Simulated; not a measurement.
# Electrostatic potential of three layers of 1T-MnSe₂

Three layers of 1T-MnSe₂ between vacuum on both sides (PBE-D3(BJ), 18 × 18 k-points in the plane). The curve is the electrostatic potential energy of an electron, averaged over planes parallel to the surface; zero is the Fermi level.

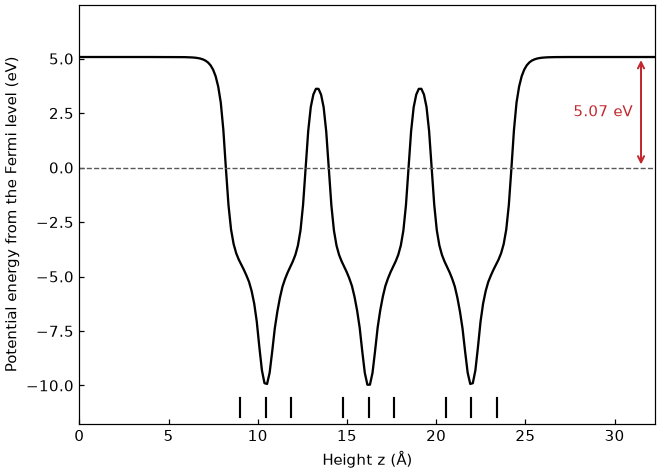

Away from the layers the potential is flat, and its height above the Fermi level is the work function: 5.07 eV on both faces. The ticks at the foot mark the nine atomic layers, 14.4 Å from the first to the last. Near the atoms the curve depends on how their cores are smoothed; only its flat parts count here. The sheet is a model: the run doesn't tell whether it can be made.

Values given without a source come from calculations.

Run time: 5.3 min on 4 threads of Arm Neoverse N1, shared host (SCF, bands and DOS, PBE-D3(BJ), spin-polarised, MnSe2, 9 atoms, k-mesh 18×18×1, cutoff 420 eV).
